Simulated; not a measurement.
# CoRe: one candidate structure

Where does CoRe go from the start given, nickel arsenide type (P6_3/mmc, No. 194)?

Program: an electronic-structure code. Level of theory: DFT PBE, scalar-relativistic, plane waves, PAW. These are calculated values, not measurements.

### 1 The system as given

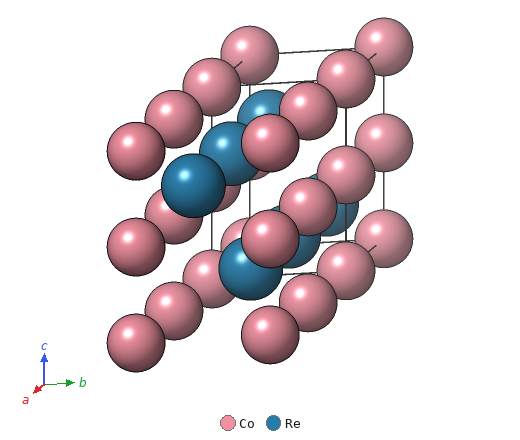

Start, viewed slightly off an axis; cobalt pink, rhenium blue. 3×1×1 cells are drawn. Atoms on the faces are drawn again on the opposite ones.

As a file:

```xyz
4
Lattice="3.4265 0.0000 0.0000 -1.7132 2.9674 0.0000 0.0000 0.0000 4.8950" Properties=species:S:1:pos:R:3 pbc="T T T"
Co    0.0000    0.0000    0.0000
Co    0.0000    0.0000    2.4475
Re    0.0000    1.9783    1.2237
Re    1.7132    0.9891    3.6712
```

### 2 Probe: one point at the start

input.yaml reads:

```yaml
crystal:
  lattice:
    - [3.4264673188, 0.0, 0.0]
    - [-1.7132336594, 2.9674077433, 0.0]
    - [0.0, 0.0, 4.894953723]
  atoms:
    - { symbol: Co, position: [0.0, 0.0, 0.0], spin: 3.0 }
    - { symbol: Co, position: [0.0, 0.0, 0.5], spin: 3.0 }
    - { symbol: Re, position: [0.3333333333, 0.6666666667, 0.25] }
    - { symbol: Re, position: [0.6666666667, 0.3333333333, 0.75] }
basis:
  ecutwfc: 420
kpoints:
  mp_grid: { grid: [6, 6, 4] }
hamiltonian:
  xc: pbe
scf:
  occupations: { method: gaussian, width: 0.1 }
  lower_state_search: "off"
output:
  forces: true
  stress: true
  eigenvalues: true
  populations: true
magnetization:
  spin_polarized: true
```

Started as:

```
$ dft run input.yaml --threads 1 --pin off --max-ram 2560MiB --backend cpu --events-out ev --progress --plain --runs-dir out
```

Standard output (excerpt; [...] marks lines left out):

```text
Warning: RAYON_NUM_THREADS=1 ignored (pool sized by the plan → 1); use --threads N
[...]
Pseudopotentials: kind: paw
Pseudopotential: Co, paw, valence charge 17, recommended cutoff 420 eV (normal), Co.paw
Pseudopotential: Re, paw, valence charge 15, recommended cutoff 420 eV (normal), Re.paw
Functional definition: PBE
[...]
Crystal: 4 atoms, lattice volume = 49.771 Å³
Basis set: ecut = 420 eV, 953 PW (Γ), exchange–correlation on 48×48×72 points (8 copies of the dense FFT grid, shifted against one another)
Bands: 42, of which v1, the nominal top of the filled ones, is band 32 counted from 1 (31 counted from 0)
Symmetry: 24 space group operations
Space group: P63/mmc (ITA 194), of the structure as read, at distance tolerance 3.7e-5 Å
Magnetic group: BNS 194.263 (UNI 1493), of the structure as read, at distance tolerance 3.7e-5 Å
k-points: 21 of 144
[...]
Starting moments: Σ|m| = 6 μB on 2 of 4 sites
[...]
SCF iter   1: F=—  HF=-31984.446244 eV  |F-HF|=—  |Δ(HF+E_count)|=         —  Δρ=2.18e-1 (↑9.58e-2 ↓2.18e-1)  dr2=1.45e1  dr2_m=1.02e1  M=2.660 μB ∫|m|=2.707 μB  β_m=0.30  ethr=3.10e-3  ⟨swp⟩=5.7  Hψ=6139  notcnv=0
[...]
spin=Collinear: Kerker preconditioning applied to the charge; magnetization (m = ρ↑ − ρ↓) channel mixes plain (no charge-response kernel on spin).
[...]
spin-set hold released at iteration 4 (the charge has settled, or the pull on large starting moments outlasts its swing): the magnetisation degrees of freedom join the quasi-Newton model from the next iteration; the mixer history was flushed
[...]
SCF iter  17: F=-31984.162526 eV  HF=-31984.162526 eV  |F-HF|=1.58e-9  |Δ(HF+E_count)|=  1.46e-10  Δρ=1.82e-6 (↑1.82e-6 ↓3.99e-7)  dr2=2.24e-9  dr2_m=3.44e-10  M=0.732 μB ∫|m|=0.738 μB  ethr=1.36e-11  ⟨swp⟩=1.1  Hψ=3603  notcnv=0
[...]
SCF converged after 17 iterations
Magnetization: 0.7323 μB (32.3661 up, 31.6339 down)
Absolute magnetization: 0.7379 μB (∫|ρ↑−ρ↓|, with the PAW one-centre terms)
Spin contamination: 0.0133 ħ² per cell (⟨S²⟩ above its minimum at these occupations)
Per-site moments (μB) at R_I (Å): [(0.26634230201861686, 0.9595476348301704), (0.26634230201861664, 0.9595476348301704), (0.07058348604184775, 0.9595476348301704), (0.0705834860418481, 0.9595476348301706)]
Free energy (F): -31984.162526 eV
[...]
E sigma→0 (E₀):  -31984.147733 eV
Entropy (-TS):   -0.029587 eV (-7.397 meV/atom)
Fermi energy:    23.089377 eV
[...]
--- Forces (eV/Å), atoms counted from 1 ---
  atom   1  Co     0.00000000    -0.00000000     0.00000000
  atom   2  Co     0.00000000    -0.00000000    -0.00000000
  atom   3  Re     0.00000000     0.00000000     0.00000000
  atom   4  Re     0.00000000    -0.00000000     0.00000000
[...]
--- Stress (GPa, compression-positive) ---
       52.158280       0.000000       0.000000
        0.000000      52.158280       0.000000
        0.000000       0.000000      24.982665
  P = ⅓ Tr σ = 43.0997 GPa (430.997 kbar)
--- Band table (eV; the first three rows and the last of 42) ---
[...]
--- Löwdin populations: 4 sites ---
  site symbol       q [e]    m [muB]
     0     Co     16.7694     0.2520
     1     Co     16.7694     0.2520
     2     Re     14.9133     0.1095
     3     Re     14.9133     0.1095
  spilling = 0.009913 (of n_electrons = 64.000000)
```

It took 7.3 s on 1 thread of Arm Neoverse V2, shared host; peak memory 0.36 GiB.

Per atom:

| atom | moment in the atom's sphere (μB) | Löwdin electrons |
| --- | --- | --- |
| Co1 | 0.27 | 16.77 |
| Co2 | 0.27 | 16.77 |
| Re3 | 0.07 | 14.91 |
| Re4 | 0.07 | 14.91 |

The Löwdin counts miss 0.63 of the 64 electrons, which the atomic orbitals do not span, so they are no charges.

Read-out: pressure 43.1 GPa, largest force 0.00 eV/Å, gap on this mesh none (metal). Stress or forces are large, so a loose relaxation on a coarse mesh comes first.

[end of part 1 of 2]
